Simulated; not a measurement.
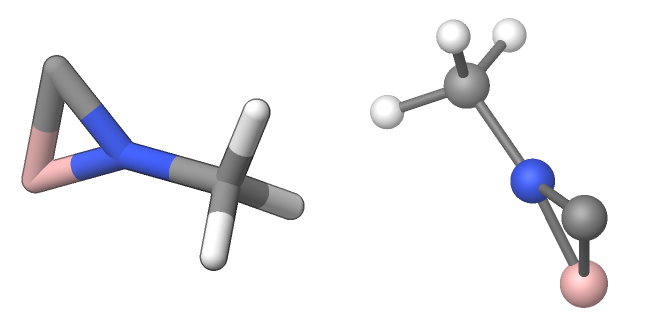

(Drawn from a calculation with the program.)

The same structure drawn twice, from different directions. Colours: carbon grey, nitrogen blue, boron pink, hydrogen white.

State: charge −1, singlet.

Question: Count the atoms of each element.

Answer: C₂H₃BN⁻, 7 atoms: 2 carbon, 3 hydrogen, 1 boron and 1 nitrogen.

Question: Count the bonded pairs by element.

Answer: 3 C–H, 2 C–N, 1 B–N, 1 C–B. Sticks follow a distance rule.

Cost: the run behind this (7 atoms in its input) took 21 s (wall time) on 2 threads of Arm Neoverse V2. The host was shared, and the program was a development build.
